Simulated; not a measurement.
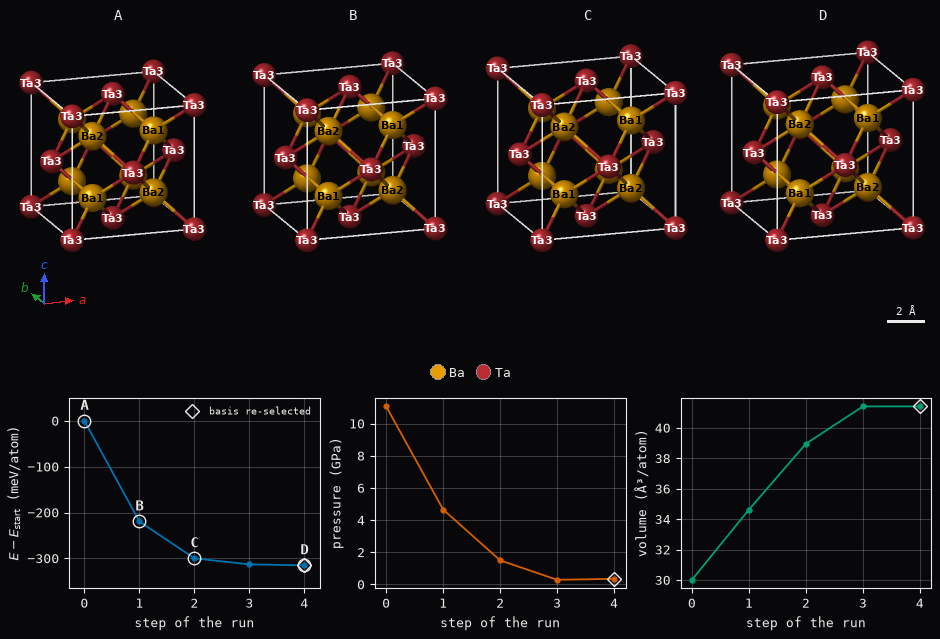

Frames of a relaxation of crystalline Ba$_{2}$Ta (built on the fluorite_225 type) (coarse preliminary run), marked on the history of the run. The picture is a ball-and-stick view of the conventional cell (4 times the calculation's cell), seen slightly off an axis. Lengths and directions refer to the drawn axes.

Case: fluorite type (Fm-3m, No. 225).

The calculation used DFT PBE, scalar-relativistic, plane waves, PAW. (plane-wave cutoff 420 eV; k-point mesh 4 × 4 × 4; occupations gaussian; smearing width 0.1 eV; no spin polarisation; cell and atoms relaxed; force threshold 0.04 eV/Å; at most 70 steps)

Describe the path.

Answer. After 3 accepted moves (4 points after the start) the energy has fallen by 315 meV per atom. All forces vanish by symmetry, so only the cell relaxes. Pressure: 11.07 GPa at the start and 0.35 GPa at the end. At 1 point the geometry stayed and the basis and grid were re-selected for the new cell (energy shift of 2.2 meV per atom at most each time). No atom moves by more than 0.005 Å relative to the cell. Cell: a = b = c 7.115 → 7.921 Å (+11.3 %). Volume +37.9 %. Near-neighbour distances that change, for instance: Ba1–Ba2 3.558 → 3.960 Å, Ba1–Ta3 3.081 → 3.430 Å. The space group stays Fm-3m (No. 225). Cost: 4.4 s on 1 thread of Intel(R) Xeon(R) 6975P-C (Granite Rapids), with other jobs on the host, peak memory 0.43 GiB. From step 0 to 1: volume +15.3 %, energy −219 meV per atom. From step 1 to 2: volume +12.5 %, energy −80.3 meV per atom. From step 2 to 4: volume +6.3 %, energy −15.3 meV per atom.
